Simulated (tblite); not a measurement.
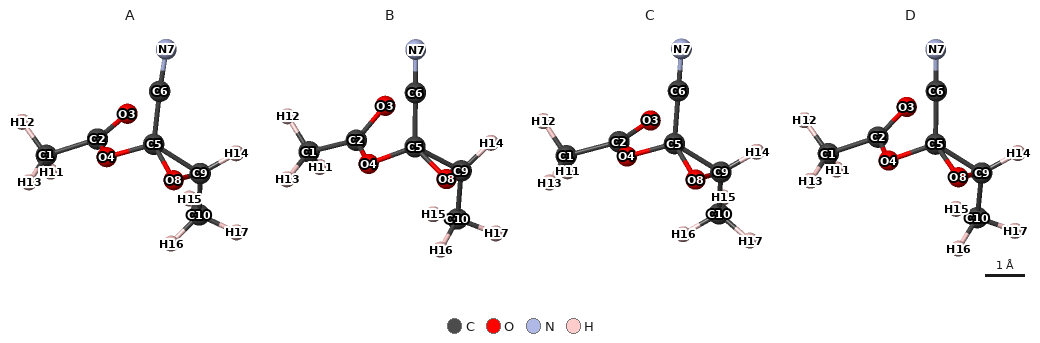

4 geometries from one relaxation of C6H7NO3, in shuffled order. The picture is a ball-and-stick view, seen at a tilt.

Method: GFN2-xTB geometry optimisation, gas phase in tblite. 

Put them in the order of the run, from the start to the converged end.

B, D, A, C. They are steps 0, 16, 48, 76, at +20.8 kcal/mol, +2.42 kcal/mol, +0.74 kcal/mol relative to the last. Over 76 geometry steps the energy falls by 20.8 kcal/mol. H15 moves most after the best rigid fit: 0.91 Å. By element the largest moves are H 0.91 Å, O 0.52 Å, C 0.21 Å, N 0.15 Å. Some distances before and after: C2–O3 1.292 → 1.198 Å, C2–O4 1.399 → 1.357 Å, C10–H15 1.124 → 1.088 Å, C5–C9 1.509 → 1.483 Å. Among the angles between lasting bonds that change: C1–C2–O4 123.2° → 110.5°, C1–C2–O3 115.2° → 126.7°, O4–C5–C9 113.0° → 120.3°. Groups turn about C9–C10 by about 25°.
